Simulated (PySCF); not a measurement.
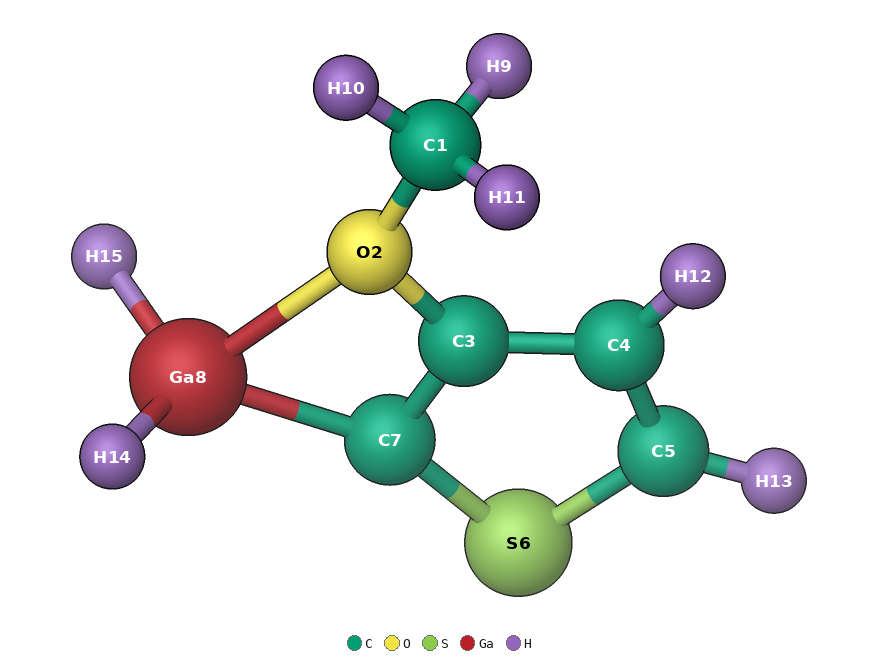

Computed geometry: GFN2-xTB optimisation. No frequency run is at hand to confirm it as a minimum. Electric field gradients from the ground-state density, B3LYP/pcJ-1 (pcSseg-1 on Ga) (PySCF 2.14.0), non-relativistic apart from any core potentials.

Give the largest field-gradient component, the quadrupole coupling constant and the asymmetry for 17O at O2 (Q = −25.6 mb), 33S at S6 (Q = −67.81 mb), 69Ga at Ga8 (Q = 171 mb), 2H at H9 (Q = 2.86 mb), 2H at H10 (Q = 2.86 mb).

```tsv
atom	V_zz (a.u.)	e²qQ/h (MHz)	η
O2	−1.971	11.86	0.81
S6	1.925	−30.7	0.55
Ga8	3.520	141.4	0.32
H9	0.281	0.189	0.09
H10	0.292	0.196	0.09
```

The geometry is semi-empirical. Around Ga such bond lengths and angles can be off by a tenth of an ångström or more and by several degrees, and values that hang on the shape move with them.

Cost: the PySCF run behind this (15 atoms in its input) took 2.1 min (wall time) on one thread (processor not recorded).
